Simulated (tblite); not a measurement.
# C₄H₆F₂O₂: molecular dynamics (part 1 of 2)

System: C₄H₆F₂O₂ (ethyl difluoroacetate), SMILES CCOC(=O)C(F)F.
Method: GFN2-xTB Langevin dynamics, gas phase (tblite 0.8.0).

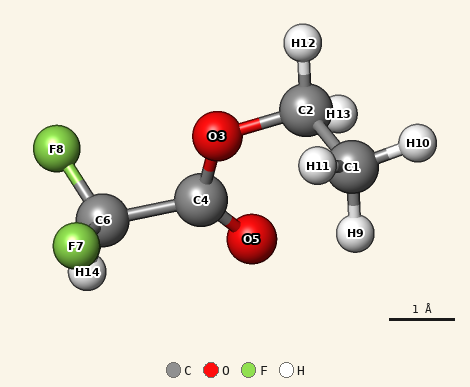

*The input geometry (ball-and-stick view, seen at a tilt; atoms are numbered from 1 in the order of the input).*

Bond lengths as drawn: C–C 1.52 to 1.55 Å, C–F 1.35 Å, C–H 1.09 to 1.10 Å and C–O 1.20 to 1.43 Å.

Key numbers:

| quantity | value |
| --- | --- |
| outcome | finished |
| mean temperature over the second half | 474 K |
| trajectory | 25 frames kept, 12600 fs |
| hardware | 1 CPU thread, shared host |
| wall time | 38 s |
| peak memory | 0.45 GiB |

The input:
```
{"job": {"dt": 1.5, "steps": 8000, "equilibration": 400, "friction": 0.005, "h_mass": 4.0, "temperature": 500, "xc": "GFN2-xTB", "basis": "xTB", "kind": "md"}, "charge": 0, "multiplicity": 1}
C     -1.994542     0.603825    -0.037808
C     -1.183101    -0.543663     0.542463
O      0.206655    -0.196958     0.626960
C      0.942215    -0.360831    -0.446964
O      0.593131    -0.799252    -1.507418
C      2.399893     0.092323    -0.177579
F      2.425384     1.408656     0.127360
F      2.911303    -0.568775     0.882935
H     -1.690645     0.797012    -1.063777
H     -3.048759     0.343442    -0.026979
H     -1.844307     1.504968     0.551344
H     -1.478295    -0.759748     1.570488
H     -1.284506    -1.439953    -0.077047
H      3.042862    -0.082936    -1.052642
```

The first line tells a small driver script what to run in tblite; the rest is the geometry in Å.

Launched with:
```bash
OMP_NUM_THREADS=1 python <driver script> task.json out
```

The program's output:
```
t/fs     T/K   E - E0/eV
     0.0    547.7    -0.0000
   525.0    617.9     0.5694
  1050.0    441.8     0.8891
  1575.0    544.2     0.5945
  2100.0    336.1     0.8799
  2625.0    312.1     0.8113
  3150.0    607.9     1.0452
  3675.0    399.0     0.6388
  4200.0    469.4     0.5170
  4725.0    609.1     0.5885
  5250.0    362.6     0.8522
  5775.0    604.0     0.7246
  6300.0    420.3     0.9992
  6825.0    659.3     0.6424
  7350.0    554.2     0.8175
  7875.0    561.6     0.8330
  8400.0    395.6     0.6134
  8925.0    379.7     0.5697
  9450.0    561.6     0.9443
  9975.0    451.3     0.8036
 10500.0    363.9     0.5187
 11025.0    445.1     0.7854
 11550.0    422.3     1.0043
 12075.0    480.6     0.7740
 12600.0    463.8     0.5683
```

Trajectory as extended XYZ (Å, eV, eV/Å), 25 frames, from step=0 to step=8400:
```
14
Properties=species:S:1:pos:R:3:forces:R:3 step=0 time_fs=0.0 energy=-795.14856 temperature=547.7
C    -1.9945    0.6038   -0.0378    0.0010   0.0010   0.0000
C    -1.1831   -0.5437    0.5425    0.0000  -0.0010  -0.0020
O     0.2067   -0.1970    0.6270   -0.0010   0.0010   0.0040
C     0.9422   -0.3608   -0.4470    0.0010   0.0000   0.0000
O     0.5931   -0.7993   -1.5074   -0.0010  -0.0010   0.0000
C     2.3999    0.0923   -0.1776    0.0020   0.0010   0.0020
F     2.4254    1.4087    0.1274    0.0020  -0.0030   0.0000
F     2.9113   -0.5688    0.8829    0.0000   0.0020  -0.0030
H    -1.6906    0.7970   -1.0638   -0.0010  -0.0010   0.0000
H    -3.0488    0.3434   -0.0270    0.0010  -0.0010   0.0010
H    -1.8443    1.5050    0.5513   -0.0020   0.0020  -0.0010
H    -1.4783   -0.7597    1.5705    0.0020   0.0000  -0.0020
H    -1.2845   -1.4400   -0.0770   -0.0020  -0.0010  -0.0010
H     3.0429   -0.0829   -1.0526   -0.0020   0.0000   0.0020
14
Properties=species:S:1:pos:R:3:forces:R:3 step=350 time_fs=525.0 energy=-794.57913 temperature=617.9
C    -0.4809    0.7225    0.3011    1.0620  -1.8360  -0.1320
C    -0.6275   -0.6170   -0.4580    0.3410  -0.1140  -0.8810
O     0.6848   -1.2367   -0.4309    0.5220  -0.1540  -1.8480
C     1.4262   -1.4329   -1.5516   -0.5950   2.0750  -0.1050
O     1.1493   -1.2639   -2.7260   -0.2480  -0.5790   1.8520
C     2.9084   -1.5503   -1.1151   -0.6990  -0.8730  -0.4330
F     3.5854   -0.4301   -1.3008    0.2750   1.1040  -0.7500
F     3.0052   -1.7604    0.1806    0.0460  -0.7300   1.4140
H     0.0437    1.5010   -0.2588   -0.1940  -0.3580   0.0600
H    -1.4454    1.0317    0.6119   -0.5700   0.4240   0.4090
H     0.1515    0.3320    1.1210   -0.3770   1.0940   0.1300
H    -1.2235   -1.3603    0.1010   -0.2170   0.5990  -0.2960
H    -0.9613   -0.4921   -1.5187    0.1470  -0.2330   0.7460
H     3.3643   -2.3543   -1.6843    0.5070  -0.4190  -0.1660
14
Properties=species:S:1:pos:R:3:forces:R:3 step=700 time_fs=1050.0 energy=-794.25950 temperature=441.8
C     0.4631   -0.2228    0.7828    1.2560   0.2810  -0.5010
C    -0.1819   -0.7308   -0.5441    0.1360  -0.8310   3.2320
O     0.8333   -1.4682   -1.1365   -0.0340  -1.0910   0.5270
C     1.7020   -1.0849   -1.9802    1.8000  -0.7040  -0.8050
O     1.6460   -0.2963   -2.8698   -0.0660   0.8600  -0.2990
C     3.0079   -2.0517   -1.8100   -3.0870   0.0040  -1.1690
F     3.7601   -1.6792   -0.8257    1.3650   0.7390   1.0880
F     2.5147   -3.2700   -1.4773    0.0380  -0.4940   0.0550
H     0.9173    0.7416    0.5916    0.1290   0.2520   0.1880
H    -0.1280   -0.1728    1.6715   -0.8900   0.1450   0.0050
H     1.2788   -0.9165    1.0610   -0.2910   0.2220  -0.3290
H    -0.8115   -1.5073   -0.1147   -0.9030  -0.0840  -0.7900
H    -0.6503    0.0289   -1.1018   -0.4440   0.6640  -0.8190
H     3.4406   -2.1352   -2.7901    0.9910   0.0380  -0.3820
14
Properties=species:S:1:pos:R:3:forces:R:3 step=1050 time_fs=1575.0 energy=-794.55410 temperature=544.2
C    -0.1101   -0.5792    1.9127   -0.5470  -0.4800  -0.4110
C    -0.3730   -0.6360    0.3254   -0.4070  -0.7750   2.2590
O     0.4952   -1.5550   -0.3610   -1.5890  -0.1480   0.9680
C     1.6095   -1.0793   -0.7723    1.3640  -0.6400  -0.4590
O     1.9425    0.0642   -0.7728    0.6150   0.4030  -0.3280
C     2.5757   -2.3427   -1.0656   -1.1410   2.1030  -1.3320
F     3.0534   -2.5661    0.1355    0.3830  -1.2810   1.4530
F     1.8329   -3.3455   -1.5978    0.5400  -0.0140   0.5730
H    -0.2578   -1.4683    2.5636   -0.2630  -0.1020  -1.2790
H     0.9020   -0.3196    2.1554    0.4620   0.5960  -0.3360
H    -0.8106    0.1411    2.3387    0.2520   0.2190  -0.3220
H    -1.3923   -1.0187    0.1874    0.2350   0.0930  -0.1470
H    -0.2738    0.3771   -0.0482    0.1550   0.0360  -0.1800
H     3.4380   -2.1146   -1.6971   -0.0600  -0.0100  -0.4600
14
Properties=species:S:1:pos:R:3:forces:R:3 step=1400 time_fs=2100.0 energy=-794.26864 temperature=336.1
C    -0.4635   -0.7301    1.7200   -1.6880   0.8690  -0.0340
C    -0.6382   -0.7720    0.1656    1.5180  -3.0900   1.9440
O     0.4763   -1.6469   -0.5013   -2.4370   1.3910   1.2490
C     1.6560   -1.0997   -0.4092   -1.2280  -4.2160  -1.5610
O     1.9547   -0.0639   -0.0129    1.1360   4.4790   1.4910
C     2.7206   -2.1507   -0.7642   -0.5790  -0.5630  -0.4090
F     3.2950   -2.3946    0.4231    0.4190  -0.6610   0.1830
F     2.2192   -3.2967   -1.3123    0.0040   0.1490   0.6450
H    -1.1368    0.1632    2.0549    0.7980  -1.7490  -0.3970
H    -0.7838   -1.6799    2.1999    0.2560   0.8230  -0.3070
H     0.5096   -0.4352    2.0547    0.5900  -0.1670  -0.0900
H    -1.5994   -1.2701    0.0435    0.3510   0.2790  -0.9040
H    -0.4597    0.2012   -0.1165   -0.1040   1.8170  -1.3350
H     3.4423   -1.8245   -1.4782    0.9640   0.6380  -0.4760
14
Properties=species:S:1:pos:R:3:forces:R:3 step=1750 time_fs=2625.0 energy=-794.33725 temperature=312.1
C    -1.8568   -2.0175    1.3259    0.2230  -0.6450   0.5330
C    -1.0168   -0.8133    1.0585   -0.5800   2.5180   1.4280
O     0.3700   -1.0584    0.9968   -0.5230  -0.4790   1.0570
C     0.8385   -1.2211   -0.2010    1.7500   0.0820  -0.6800
O     0.2988   -0.9242   -1.2172    0.2560  -0.3590  -0.6470
C     2.3244   -1.7676    0.1397   -2.8970  -0.1820  -0.4560
F     2.0799   -2.9963    0.6221   -0.0810  -1.5060   0.0750
F     3.2478   -1.8828   -0.7709    0.7260   0.3970  -0.7420
H    -2.8914   -1.8605    1.0378    0.1780  -0.1780  -0.2500
H    -1.3830   -2.8933    0.8727   -0.5190   0.0760  -0.0680
H    -1.8253   -2.1250    2.4101   -0.1960  -0.5750  -0.0420
H    -1.2769   -0.2126    0.1888   -0.2850  -0.2000  -0.3230
H    -1.1620   -0.1344    1.9636    0.3540  -0.3740  -0.9740
H     2.4810   -1.2264    1.0240    1.5960   1.4250   1.0900
14
Properties=species:S:1:pos:R:3:forces:R:3 step=2100 time_fs=3150.0 energy=-794.10335 temperature=607.9
C    -2.4467   -3.4412    2.4425   -0.5720  -3.2360  -1.3490
C    -1.6254   -2.2641    2.6505    1.5820   3.6680  -1.2280
O    -0.1909   -2.4378    2.3356    0.2210  -0.9980  -0.5080
C     0.0985   -2.4854    1.0017   -3.0730   0.7850   1.4380
O    -0.7438   -2.0604    0.2489    1.2440  -0.4370  -0.9540
C     1.3845   -3.1702    0.6811    0.6590  -0.8740   1.7140
F     1.5957   -4.1981    1.6211   -0.3320   0.6610  -0.9570
F     1.4348   -3.6836   -0.5189   -0.3620  -0.7510  -1.1040
H    -3.0753   -3.5986    3.2681   -0.8780  -0.2810   1.1300
H    -3.1256   -3.5883    1.5093    1.3890   1.0240   1.2590
H    -1.7517   -4.3019    2.3978   -0.3840   0.0310   0.1150
H    -1.9608   -1.5667    1.8362    0.1730   0.3740   0.9820
H    -1.5506   -1.7293    3.6411   -0.5170  -0.9400  -0.8640
H     2.2490   -2.5495    0.7738    0.8480   0.9740   0.3260
14
Properties=species:S:1:pos:R:3:forces:R:3 step=2450 time_fs=3675.0 energy=-794.50975 temperature=399.0
C    -2.2318   -5.1215    3.3140    0.5550   1.4840   0.3490
C    -1.2619   -3.9070    3.3750   -0.5820  -0.0300  -1.3750
O    -0.3128   -3.9298    2.2227   -1.1420   1.6250   0.0220
C    -0.5396   -2.9710    1.2920    1.4350  -1.3270   0.6580
O    -1.4924   -2.2722    1.2532   -0.7390   0.8560  -0.2100
C     0.5988   -2.9623    0.1805   -1.5000  -1.6300  -0.4500
F     1.6600   -2.1993    0.3871    0.1050   0.0480   0.3260
F     0.9799   -4.2920    0.1164    0.3940   0.7430  -0.1340
H    -3.1287   -4.7570    3.8764    0.7340  -0.9910  -0.2580
H    -2.5156   -5.1732    2.2467    0.1910  -0.6910   0.7330
H    -1.6889   -5.9624    3.7703   -0.9070   0.0190  -0.6120
H    -1.9695   -3.0475    3.3518    1.0600   0.0510  -0.3870
H    -0.6037   -3.8277    4.2186    0.0890  -0.2660   0.5310
H     0.1499   -2.7413   -0.8354    0.3070   0.1100   0.8060
14
Properties=species:S:1:pos:R:3:forces:R:3 step=2800 time_fs=4200.0 energy=-794.63151 temperature=469.4
C    -0.8925   -5.6304    3.7468   -0.6250  -0.7050  -0.9140
C    -0.7723   -4.1652    3.7712    1.7390   3.0070   2.1200
O     0.2764   -3.6084    2.9148   -1.2040  -1.1870  -0.7490
C    -0.1015   -3.4032    1.6734    0.5780   1.8240   0.1200
O    -1.1881   -3.4580    1.1621    0.4130  -0.5250   0.4230
C     1.1061   -2.7689    0.8929   -0.0720  -0.5520  -0.1080
F     1.5321   -1.5363    1.2546   -0.2930  -0.4640   0.4110
F     2.1494   -3.6257    0.9916    0.2110   0.1690   0.0570
H    -1.4872   -6.0551    4.5792    0.1100   0.4800  -0.7780
H    -1.3303   -5.7779    2.7279    0.0530  -0.7740   0.9640
H     0.0740   -6.0854    3.7766    0.6110  -0.3540   0.0250
H    -1.6865   -3.6711    3.5081   -0.6900   0.2130  -0.2310
H    -0.3830   -3.6415    4.7162   -0.7840  -1.2270  -0.4160
H     0.7978   -2.7147   -0.1369   -0.0480   0.0960  -0.9240
14
Properties=species:S:1:pos:R:3:forces:R:3 step=3150 time_fs=4725.0 energy=-794.56006 temperature=609.1
C     0.8397   -5.2116    4.2949   -0.9700  -0.0510  -2.3810
C    -0.3306   -4.5012    3.4090    1.5950  -1.0430   1.5350
O     0.3235   -3.4835    2.6652   -0.8640  -0.4650  -0.3310
C     0.4861   -3.7270    1.3886   -0.0760  -0.2630  -1.0270
O     0.0996   -4.6322    0.6830   -0.0130   0.4760   1.0090
C     1.4102   -2.6558    0.8209    1.4410   0.6640  -0.7840
F     1.3690   -1.5237    1.5293   -0.4540   0.5400   0.0690
F     2.6948   -3.0990    1.0515   -0.2380  -0.2300  -0.3230
H     0.3887   -6.2184    4.3470    0.8890   0.3490   0.7590
H     1.7434   -5.2440    3.5932   -1.1080  -0.0500   1.2110
H     1.0989   -4.7321    5.2472   -0.3950  -0.2740  -0.6270
H    -0.7506   -5.2880    2.7474    0.1950   0.6400   0.1810
H    -1.1044   -4.0942    4.0697    0.2240   0.1700  -0.3110
H     1.3537   -2.3973   -0.2864   -0.2250  -0.4610   1.0230
14
Properties=species:S:1:pos:R:3:forces:R:3 step=3500 time_fs=5250.0 energy=-794.29634 temperature=362.6
C     0.7423   -4.1128    3.6834    1.0790  -1.8420   1.1530
C     0.0942   -3.3392    2.5831   -3.0160  -0.4000  -1.5530
O     0.8305   -2.8401    1.4223    0.8480  -0.1750   1.4000
C     1.3877   -3.7329    0.6462   -0.3390  -1.3070  -1.7120
O     1.1329   -4.9196    0.5348    0.4610   1.4960   0.6530
C     2.3828   -3.0380   -0.4077    0.1480  -0.4970   0.0100
F     1.6624   -2.4555   -1.4244    0.5770  -0.3580   0.8260
F     2.9917   -2.0385    0.3091    0.0740  -0.6300  -0.9870
H     0.0242   -4.3031    4.4929   -0.1870   0.3570  -0.3950
H     1.0875   -5.1726    3.4428   -0.4100   1.3440  -0.4550
H     1.6018   -3.6819    4.2015   -0.0530   0.5190  -0.4760
H    -0.6511   -4.0519    2.0568    0.6900   0.5770   0.8720
H    -0.5996   -2.5128    2.9831    1.5100  -0.6670  -0.6270
H     3.1555   -3.8010   -0.9318   -1.3810   1.5830   1.2890
14
Properties=species:S:1:pos:R:3:forces:R:3 step=3850 time_fs=5775.0 energy=-794.42394 temperature=604.0
C     0.6235   -4.8779    3.1578    0.6490  -0.1910   0.5980
C     0.0921   -5.0799    1.7778   -0.5000   0.0340  -0.5400
O     0.6990   -4.3406    0.7431   -0.1930   2.7430   0.1230
C     1.6500   -4.7333   -0.0006    0.8910   1.3400  -0.6630
O     2.1323   -5.8064   -0.0340    0.9380  -1.9460  -0.1550
C     2.3071   -3.6579   -0.9716    0.5950   0.5490  -0.7260
F     2.1800   -4.2002   -2.2102   -0.2660   0.1700  -0.0510
F     1.9438   -2.3174   -1.1131   -0.3530  -1.4820   0.6080
H    -0.1539   -5.1660    3.8582    0.0420  -0.3700   0.0660
H     1.5180   -5.5262    3.2924   -0.4830   0.8300   0.2090
H     0.7854   -3.8261    3.3656    0.5220   0.0450  -0.0800
H     0.2158   -6.1122    1.5147   -0.6390  -0.8000  -0.1700
H    -0.8764   -4.6064    1.6739   -0.8410  -0.7450   0.3760
H     3.4102   -3.6118   -0.8137   -0.3620  -0.1780   0.4050
14
Properties=species:S:1:pos:R:3:forces:R:3 step=4200 time_fs=6300.0 energy=-794.14937 temperature=420.3
C     0.1246   -5.2101    2.5879    0.6380   0.9470   0.5630
C    -0.9555   -5.1871    1.4614    0.9940  -0.8690   1.7190
O    -0.7955   -3.9465    0.8257    0.3210   0.3330  -2.0010
C    -0.0859   -4.0143   -0.3184    0.0020  -2.6690  -0.2080
O     0.4437   -5.0229   -0.7780   -0.8740   1.4570   1.2600
C    -0.0157   -2.7820   -1.1515   -1.9150  -1.0470  -2.7950
F     1.2140   -2.5556   -1.4256    2.3050   1.2240  -0.0140
F    -0.5282   -3.1240   -2.5027    0.2030   0.0120   1.7990
H    -0.1254   -5.5715    3.5928   -0.6630   0.2190  -0.5050
H     1.0025   -5.7676    2.3432    0.3620  -0.6900  -0.6790
H     0.5562   -4.1800    2.7022   -0.7910  -0.6000   0.0720
H    -0.7221   -6.0260    0.7544   -0.6630   0.6350   0.5070
H    -1.9581   -5.1944    1.9248    0.3470  -0.1510  -0.5020
H    -0.6453   -1.9547   -0.9509   -0.2660   1.1990   0.7850
```

Hardware: one thread of AMD EPYC 9B14. The machine was shared with other jobs.
